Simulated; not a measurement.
# Mn3S2: one candidate structure, part 2 of 3

Aim: relax Mn3S2 from this start, anti-tetradymite type (R-3m, No. 166), and see where it ends.

DFT PBE, scalar-relativistic, plane waves, PAW. Earlier steps stand in the parts before.

## 3. The relaxation

input.yaml

```yaml
crystal:
  lattice:
    - [1.7242600816, 0.9955020222, 7.9928201188]
    - [-1.7242600816, 0.9955020222, 7.9928201188]
    - [0.0, -1.9910040445, 7.9928201188]
  atoms:
    - { symbol: Mn, position: [0.0, 0.0, 0.0], spin: 4.35 }
    - { symbol: Mn, position: [0.2095, 0.2095, 0.2095], spin: 3.71 }
    - { symbol: Mn, position: [0.7905, 0.7905, 0.7905], spin: 3.71 }
    - { symbol: S, position: [0.4, 0.4, 0.4] }
    - { symbol: S, position: [0.6, 0.6, 0.6] }
basis:
  ecutwfc: 420
kpoints:
  mp_grid: { grid: [12, 12, 12] }
hamiltonian:
  xc: pbe
scf:
  occupations: { method: gaussian, width: 0.1 }
output:
  forces: true
  stress: true
  eigenvalues: true
  populations: true
  write_density: true
  write_potential: true
  elf: true
  volumetric_format: npy
magnetization:
  spin_polarized: true
relax:
  adjacent_minimum: "off"
  f_tol: 0.01
  max_steps: 80
  cell: { stress_tol: 0.05 }
```

On the command line:

```console
> dft run input.yaml --threads 1 --pin off --max-ram 2560MiB --backend cpu --events-out ev --progress --plain --runs-dir out
```

Output:

```text
Warning: RAYON_NUM_THREADS=1 ignored (pool sized by the plan → 1); use --threads N
basis.fft_grid_basis auto: the FFT boxes are laid along the combinations [[1, -1, 0], [0, 1, 0], [0, -1, 1]] of the cell's own vectors, 3.449, 8.237 and 3.449 Å long. The dense box has 24×60×24 points. Along the cell's own vectors, as sized, it would have 60×60×60, 6.25 times as many. Of the 12 symmetry operations that the crystal satisfies within crystal.symmetry.tolerance (time reversal apart; of a slab, those that keep its plane) the dense box along the cell's own vectors carries 12, and the one as laid loses 8 of those. basis.fft_grid_basis: typed keeps the cell's own vectors: state it where this run's energies or levels are differenced outside the engine with another run's, or held beside a run that keeps those vectors. Those combinations have planes normal to reciprocal vector 3, as the cell's own vectors have. Each planar average written beside output.write_density, output.write_potential has a row for each plane of the box: 24. The volumetric files lie along those combinations, not along the cell's own vectors: a cube or XSF file states them, and fields.json those of NumPy files.
Engine: dft, aarch64-unknown-linux-gnu
Pseudopotentials: kind: paw
Pseudopotential: Mn, paw, valence charge 15, recommended cutoff 420 eV (normal), Mn.paw
Pseudopotential: S, paw, valence charge 6, recommended cutoff 420 eV (normal), S.paw
Functional definition: PBE
  parameter kappa = 0.804
  parameter beta = 0.06672455060314922
  exchange = pbe_x(kappa = kappa, mu = beta*pi^2/3)
  correlation = pbe_c(beta = beta)
Crystal: 5 atoms, lattice volume = 82.318 Å³
Basis set: ecut = 420 eV, 1581 PW (Γ), FFT grids on a1−a2, a2, −a2+a3, exchange–correlation on 48×120×48 points (8 copies of the dense FFT grid, shifted against one another)
Bands: 42, of which v1, the nominal top of the filled ones, is band 29 counted from 1 (28 counted from 0)
Symmetry: 12 space group operations
Space group: R-3m (ITA 166), of the structure as read, at distance tolerance 4.4e-5 Å
Magnetic group: BNS 166.97 (UNI 1327), of the structure as read, at distance tolerance 4.4e-5 Å
k-points: 189 of 1728
Non-local potential: Mn, projectors of the file, l = 0: 3, l = 1: 2, l = 2: 3, l = 3: 1
Non-local potential: S, projectors of the file, l = 0: 2, l = 1: 2, l = 2: 2
PAW form: soft (Blöchl's): semilocal exchange-correlation on the pseudo side does not see the compensation charge
PAW one-centre angular grid: Mn, 590 points (default); XC on 64 Gauss nodes
PAW one-centre angular grid: S, 110 points (default); XC on 64 Gauss nodes
Initial density: superposition of atomic densities (chi_scale 0.1, normalization cell, long waves kept (reshape's long-wave potential 0.49 eV rms))
Starting moments: Σ|m| = 11.77 μB on 3 of 5 sites
Initial wavefunctions: pseudopotential atomic-orbital guess
Functional: x = pbe(κ = 0.804, μ = 0.2195149727645171), c = pbe(β = 0.06672455060314922)
SCF iter   1: F=—  HF=-13501.499820 eV  |F-HF|=—  |Δ(HF+E_count)|=         —  Δρ=5.57e-2 (↑5.57e-2 ↓3.56e-2)  dr2=2.17e1  dr2_m=2.62e-1  M=11.299 μB ∫|m|=11.582 μB  β_m=0.30  ethr=3.10e-3  ⟨swp⟩=5.6  Hψ=55192  notcnv=0  defer=41
Mixer restart at iter 1: flushing history
preconditioner: auto → Kerker (q_TF=auto, 2.566 Å⁻¹)  [metal: Δε(μ)=0.010 eV  Ē_g=7.800 eV  σ=0.100 eV  W_gap=0.05  n_scr=30 (ndim 8)  ℏωp=23.5 eV  f_vac=0.000  D(μ)=1.79/eV (n_scr^D=4)]
spin=Collinear: Kerker preconditioning applied to the charge; magnetization (m = ρ↑ − ρ↓) channel mixes plain (no charge-response kernel on spin).
SCF iter   2: F=—  HF=-13501.999093 eV  |F-HF|=—  |Δ(HF+E_count)|=   4.99e-1  Δρ=2.75e-2 (↑2.75e-2 ↓2.41e-2)  dr2=1.20e1  dr2_m=8.37e-2  M=11.294 μB ∫|m|=11.508 μB  β_m=0.48  ethr=3.10e-3  ⟨swp⟩=2.7  Hψ=27728  notcnv=0  defer=1533
SCF iter   3: F=—  HF=-13501.682046 eV  |F-HF|=—  |Δ(HF+E_count)|=   3.17e-1  Δρ=1.18e-2 (↑9.92e-3 ↓1.18e-2)  dr2=3.43e0  dr2_m=4.38e-3  M=11.315 μB ∫|m|=11.481 μB  β_m=0.53  ethr=3.10e-3  ⟨swp⟩=2.7  Hψ=24970  notcnv=0  defer=1539
SCF iter   4: F=—  HF=-13501.068158 eV  |F-HF|=—  |Δ(HF+E_count)|=   6.14e-1  Δρ=1.07e-2 (↑1.07e-2 ↓9.30e-3)  dr2=2.19e-1  dr2_m=1.69e-2  M=11.339 μB ∫|m|=11.502 μB  β_m=0.75  ethr=3.10e-3  ⟨swp⟩=2.7  Hψ=24365  notcnv=0  defer=1430
SCF iter   5: F=—  HF=-13501.343619 eV  |F-HF|=—  |Δ(HF+E_count)|=         —  Δρ=7.76e-3 (↑7.76e-3 ↓7.00e-3)  dr2=3.76e-2  dr2_m=3.04e-2  M=11.441 μB ∫|m|=11.585 μB  β_m=0.75  ethr=3.84e-4  ⟨swp⟩=2.6  Hψ=31295  notcnv=0  defer=1425
Mixer restart at iter 5: flushing history
SCF iter   6: F=—  HF=-13501.341181 eV  |F-HF|=—  |Δ(HF+E_count)|=   2.44e-3  Δρ=4.47e-3 (↑4.15e-3 ↓4.47e-3)  dr2=3.88e-2  dr2_m=7.35e-3  M=11.487 μB ∫|m|=11.626 μB  β_m=0.79  ethr=6.60e-5  ⟨swp⟩=2.1  Hψ=30067  notcnv=0  defer=1425
SCF iter   7: F=—  HF=-13501.338842 eV  |F-HF|=—  |Δ(HF+E_count)|=   2.34e-3  Δρ=3.36e-3 (↑3.36e-3 ↓1.32e-3)  dr2=6.78e-3  dr2_m=2.08e-3  M=11.477 μB ∫|m|=11.617 μB  β_m=0.77  ethr=6.60e-5  ⟨swp⟩=2.0  Hψ=29274  notcnv=0  defer=1425
SCF iter   8: F=—  HF=-13501.335825 eV  |F-HF|=—  |Δ(HF+E_count)|=   3.02e-3  Δρ=7.21e-4 (↑3.61e-4 ↓7.21e-4)  dr2=3.14e-4  dr2_m=1.60e-4  M=11.488 μB ∫|m|=11.627 μB  β_m=0.89  ethr=1.19e-5  ⟨swp⟩=2.0  Hψ=30028  notcnv=0  defer=1418
SCF iter   9: F=—  HF=-13501.336303 eV  |F-HF|=—  |Δ(HF+E_count)|=   4.78e-4  Δρ=5.52e-4 (↑5.52e-4 ↓2.96e-4)  dr2=6.64e-4  dr2_m=2.86e-5  M=11.490 μB ∫|m|=11.630 μB  β_m=0.89  ethr=5.51e-7  ⟨swp⟩=2.5  Hψ=21771  notcnv=0  defer=1418
SCF iter  10: F=—  HF=-13501.336308 eV  |F-HF|=—  |Δ(HF+E_count)|=   5.05e-6  Δρ=1.27e-4 (↑1.21e-4 ↓1.27e-4)  dr2=1.73e-4  dr2_m=4.48e-7  M=11.487 μB ∫|m|=11.627 μB  β_m=0.94  ethr=5.51e-7  ⟨swp⟩=2.5  Hψ=21920  notcnv=0  defer=1418
SCF iter  11: F=—  HF=-13501.336300 eV  |F-HF|=—  |Δ(HF+E_count)|=   7.64e-6  Δρ=3.78e-5 (↑3.78e-5 ↓3.18e-5)  dr2=7.30e-6  dr2_m=1.82e-7  M=11.489 μB ∫|m|=11.629 μB  β_m=0.97  ethr=3.04e-7  ⟨swp⟩=1.0  Hψ=15885  notcnv=0  defer=1418
SCF iter  12: F=—  HF=-13501.336298 eV  |F-HF|=—  |Δ(HF+E_count)|=   2.41e-6  Δρ=1.35e-5 (↑1.35e-5 ↓8.56e-6)  dr2=3.85e-7  dr2_m=1.71e-8  M=11.490 μB ∫|m|=11.629 μB  β_m=0.96  ethr=1.28e-8  ⟨swp⟩=2.0  Hψ=19721  notcnv=0  defer=1418
SCF iter  13: F=—  HF=-13501.336298 eV  |F-HF|=—  |Δ(HF+E_count)|=   1.52e-7  Δρ=7.24e-6 (↑7.24e-6 ↓6.48e-6)  dr2=1.42e-7  dr2_m=3.00e-9  M=11.490 μB ∫|m|=11.630 μB  β_m=0.98  ethr=6.76e-10  ⟨swp⟩=1.4  Hψ=18490  notcnv=0  defer=1418
SCF iter  14: F=—  HF=-13501.336298 eV  |F-HF|=—  |Δ(HF+E_count)|=   5.90e-9  Δρ=1.34e-6 (↑1.34e-6 ↓8.19e-7)  dr2=2.78e-9  dr2_m=1.21e-10  M=11.490 μB ∫|m|=11.630 μB  β_m=0.99  ethr=2.49e-10  ⟨swp⟩=2.3  Hψ=22122  notcnv=0  defer=1418
SCF iter  15: F=-13501.336298 eV  HF=-13501.336298 eV  |F-HF|=6.11e-10  |Δ(HF+E_count)|=  2.18e-10  Δρ=7.52e-7 (↑7.52e-7 ↓4.63e-7)  dr2=9.70e-10  dr2_m=2.16e-11  M=11.490 μB ∫|m|=11.630 μB  ethr=4.88e-12  ⟨swp⟩=10.6  Hψ=96473  notcnv=0
SCF 1 converged in 15 iterations: F = -13501.336298 eV  dr2 = 9.70e-10
relax step   1: F+E_penalty+E_count = -13501.33629789 eV  Δ(F+E_penalty+E_count) = +0.000e0 eV  max|allowed force component| = 2.627e-1 eV/Å  Δτ_max = 0.0000 Å  P = -3.805 GPa  Ω = 82.318 Å³  (15 SCF iters, dr2 threshold 1.00e-7 eV, accepted)
[... 20 lines left out ...]
relax step   2: F+E_penalty+E_count = -13501.41814521 eV  Δ(F+E_penalty+E_count) = -8.185e-2 eV  max|allowed force component| = 2.032e-1 eV/Å  Δτ_max = 0.0669 Å  P = -1.697 GPa  Ω = 78.162 Å³  energy of the carried Pulay correction = +1.123e-3 eV  (11 SCF iters, dr2 threshold 5.00e-7 eV, accepted)
[... 14 lines left out ...]
relax step   3: F+E_penalty+E_count = -13501.43081228 eV  Δ(F+E_penalty+E_count) = -1.267e-2 eV  max|allowed force component| = 1.006e-1 eV/Å  Δτ_max = 0.0308 Å  P = +0.770 GPa  Ω = 75.863 Å³  energy of the carried Pulay correction = +1.771e-3 eV  (10 SCF iters, dr2 threshold 5.00e-7 eV, accepted)
[... 13 lines left out ...]
relax step   4: F+E_penalty+E_count = -13501.43334448 eV  Δ(F+E_penalty+E_count) = -2.532e-3 eV  max|allowed force component| = 7.014e-3 eV/Å  Δτ_max = 0.0089 Å  P = +0.003 GPa  Ω = 76.558 Å³  energy of the carried Pulay correction = +1.573e-3 eV  (9 SCF iters, dr2 threshold 5.00e-7 eV, accepted)
[... 18 lines left out ...]
relax step   5: F+E_penalty+E_count = -13501.43171779 eV  Δ(F+E_penalty+E_count) = +1.627e-3 eV  max|allowed force component| = 7.205e-3 eV/Å  Δτ_max = 0.0000 Å  P = +0.006 GPa  Ω = 76.558 Å³  stress off target by 2.03e-2 GPa  SCF on the basis re-selected at this cell (its energy is not comparable with the rows above)  (14 SCF iters)
basis re-selected at this cell: Δ(F+E_penalty+E_count) = +1.627e-3 eV, ΔP = +0.004 GPa vs the last step (what re-selecting the basis moved, of the pressure what is left beyond the Pulay correction that the steps carried, after the strain that the cell walked since its last selection, with what the two solves' SCF thresholds leave and, on support functions, any second-order correction that the steps lacked; it is no measure of the basis error at this ecutwfc). This SCF's stress stands 2.03e-2 GPa from its target on what of the cell is left free (relax.cell.stress_tol is 5.00e-2 GPa) and its largest allowed force component is 7.21e-3 eV/Å (relax.f_tol is 1.00e-2 eV/Å): within both
SCF converged after 14 iterations
Magnetization: 10.9270 μB (33.9635 up, 23.0365 down)
Absolute magnetization: 11.0390 μB (∫|ρ↑−ρ↓|, with the PAW one-centre terms)
Spin contamination: 0.1794 ħ² per cell (⟨S²⟩ above its minimum at these occupations)
Per-site moments (μB) at R_I (Å): [(3.7627940319432693, 1.0256221961679837), (3.145885655239678, 0.9869294628595103), (3.1458856552396797, 0.9869294628595116), (0.06326919301489928, 0.9869294628595116), (0.06326919301489875, 0.9869294628595103)]
Free energy (F): -13501.431718 eV
Harris-Foulkes:  -13501.431718 eV  (|F-HF|=4.37e-11)
Internal energy: -13501.418946 eV  (E = F + TS)
E sigma→0 (E₀):  -13501.425332 eV
Entropy (-TS):   -0.012772 eV (-2.554 meV/atom)
Fermi energy:    12.622307 eV
--- Per-component energies (eV) ---
  E_band       = -767.978763
  E_kinetic    = 1124.324390
  E_local      = -6729.087008  (includes V_loc(G=0)·N_el)
  E_nonlocal   = 801.915813
  E_hartree    = 2784.334887
  E_xc         = -531.944915
  E_vxc        = -607.089260  (∫ρ·V_xc dr)
  E_paw        = -5114.255277  (= ΣΔE_a)
  E_vpaw       = -926.712459  (= ΣTr[D̂ρ^β])
  E_aug_tail   = -0.000026  (compensation charges beyond the density's cutoff)
  E_ewald      = -5836.706810
  E_smearing   = -0.012772  (= −TS)
  E_closure    = 0.000000  (closes the sum)
  Σ components = -13501.431718   (vs F -13501.431718, Δ=0.00e0)
--- Forces (eV/Å), atoms counted from 1 ---
  atom   1  Mn     0.00000000     0.00000000     0.00000000
  atom   2  Mn     0.00000000     0.00000000    -0.00344573
  atom   3  Mn     0.00000000    -0.00000000     0.00344573
  atom   4  S      0.00000000     0.00000000    -0.00720529
  atom   5  S      0.00000000    -0.00000000     0.00720529
  max |Σ_I F_I| component: 2.31e-18 eV/Å
--- Stress (GPa, compression-positive) ---
       -0.000414       0.000000       0.000000
        0.000000      -0.000414      -0.000000
        0.000000      -0.000000       0.020275
  P = ⅓ Tr σ = 0.0065 GPa (0.065 kbar)
--- Band table (eV; the first three rows and the last of 378) ---
  k-point 0 ↑: bands = ["-68.9575", "-68.1397", "-68.1182", "-37.7187", "-37.7183", "-37.7183", "-36.9047", "-36.9033", "-36.9033", "-36.8654", "-36.8654", "-36.8105", "-2.8646", "-2.1153", "4.7679", "7.4684", "7.9986", "7.9986", "9.0398", "9.1804", "9.1804", "9.6399", "9.6399", "9.7503", "9.7503", "10.3659", "10.3659", "10.7630", "10.8226", "10.8441", "10.8441", "11.2465", "12.9777", "12.9777", "13.4213", "13.4213", "16.9263", "17.8138", "20.0964", "20.0964", "20.2862", "20.9458"]
[... 3 lines left out ...]
--- Relaxed structure (4 steps of the walk, 4 accepted, 1 SCFs on fresh bases) ---
  F+E_penalty+E_count = -13501.43171779 eV   max|allowed force component| = 7.205e-3 eV/Å   (the final SCF, on the basis selected at the relaxed cell)
  cell:  # Å, volume = 76.5585 Å³
    - [1.6784001259596364, 0.9690247645143393, 7.845335724399763]
    - [-1.6784001259596364, 0.9690247645143393, 7.845335724399763]
    - [4.376942963412887e-33, -1.9380495290777564, 7.845335724393701]
  atoms:
    - { symbol: Mn, position: [-1.302211322334344e-19, -1.3022113223343475e-19, -1.302211322250928e-19] }
    - { symbol: Mn, position: [0.2075474032498593, 0.2075474032498593, 0.20754740324985932] }
    - { symbol: Mn, position: [0.7924525967501408, 0.7924525967501408, 0.7924525967501409] }
    - { symbol: S, position: [0.39951028140721556, 0.39951028140721556, 0.39951028140721556] }
    - { symbol: S, position: [0.6004897185927843, 0.6004897185927843, 0.6004897185927844] }
--- Löwdin populations: 5 sites ---
  site symbol       q [e]    m [muB]
     0     Mn     14.1675     4.0008
     1     Mn     14.5073     3.3629
     2     Mn     14.5073     3.3629
     3      S      6.5956     0.1251
     4      S      6.5956     0.1251
  spilling = 0.010997 (of n_electrons = 57.000000)
```

Run time: 8.6 min. Hardware: 1 thread of Arm Neoverse V2, shared host; peak memory 1.1 GiB.

Relaxation path:

```
step  E - E(step 1) (eV/cell)  largest force component (eV/Å)  pressure (GPa)  volume (Å³)
   1                   0.0000                          0.2627           -3.81        82.32
   2                  -0.0818                          0.2032           -1.70        78.16
   3                  -0.0945                          0.1006            0.77        75.86
   4                  -0.0970                          0.0070            0.00        76.56
   5                  -0.0954                          0.0072            0.01        76.56
```

Step 1 is the start. Step 5 repeats the geometry before it on a plane-wave basis chosen anew for that cell, so its energy need not be comparable with the rows above.

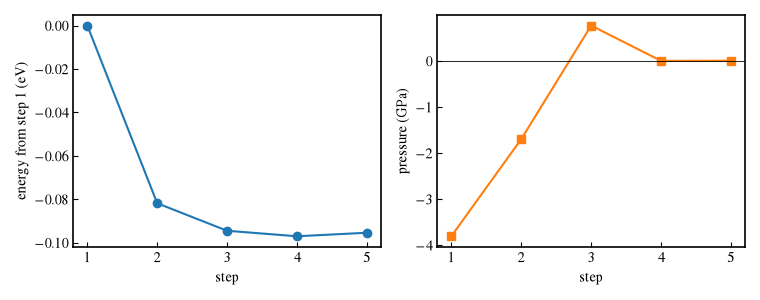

Energy and pressure along the relaxation.

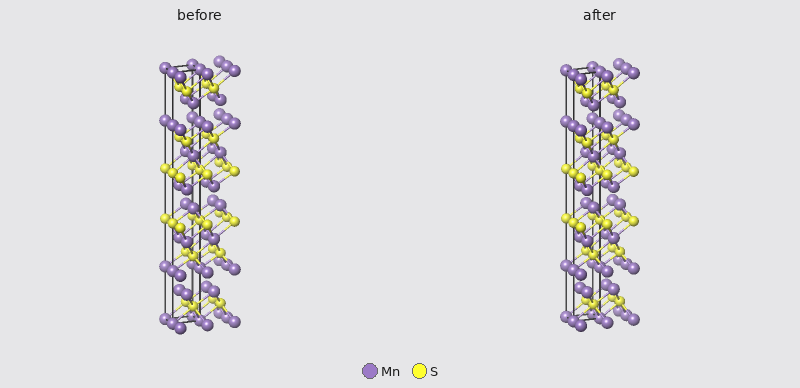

Before and after, at one scale.

Lengths and angles in the start's conventional setting:

|  | before | after | change |
| --- | --- | --- | --- |
| a (Å) | 3.449 | 3.357 | -2.7 % |
| b (Å) | 3.449 | 3.357 | -2.7 % |
| c (Å) | 23.978 | 23.536 | -1.8 % |
| volume (Å³/atom) | 16.46 | 15.31 | -7.0 % |
| shortest distance (Å) | 2.417 | 2.393 | -1.0 % |
| space group (0.01 Å) | R-3m | R-3m | same |

Forces and stress were held to the start's 12 operations: a distortion of lower symmetry was not tested.

Site by site:

| atom | moment in the atom's sphere (μB) | Löwdin electrons |
| --- | --- | --- |
| Mn1 | 3.76 | 14.17 |
| Mn2 | 3.15 | 14.51 |
| Mn3 | 3.15 | 14.51 |
| S4 | 0.06 | 6.60 |
| S5 | 0.06 | 6.60 |

The Löwdin counts miss 0.63 of the 57 electrons, which the atomic orbitals do not span, so they are no charges.

The maps below are laid out on this run's own conventional cell (a, b, c = 3.357, 3.357, 23.536 Å).

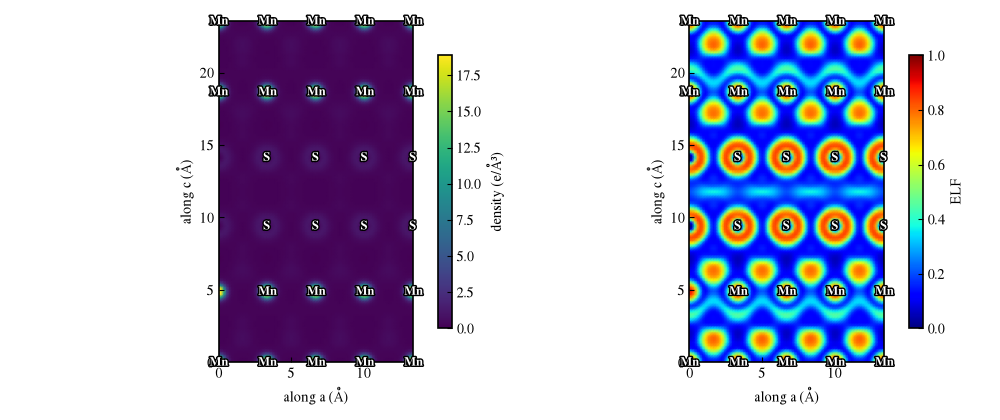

Density (left) and ELF (right) in a lattice plane of the grid's cell (edges 3.36 and 23.54 Å, at 0.000 of the third edge), which holds Mn and S. Only atoms in the plane are labelled; the density scale stops at 18.87 e/Å³. Both are smooth fields of the valence electrons: close to the nuclei they are not physical.

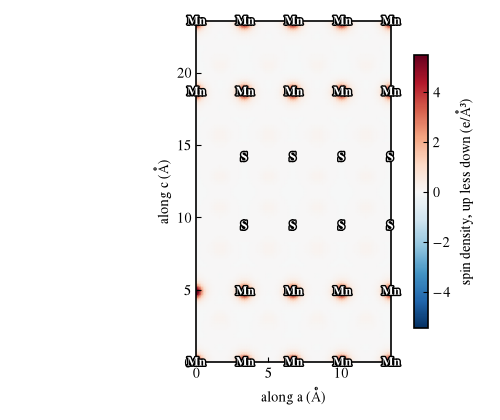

Spin density in a lattice plane of the grid's cell (edges 3.36 and 23.54 Å, at 0.000 of the third edge), which holds Mn and S.

The highest ELF values outside the cores: 0.86 in the shell around S, 0.8 Å from S; 0.45 beside Mn, off the lines to its neighbours, 1.6 Å from Mn.

[end of part 2 of 3]
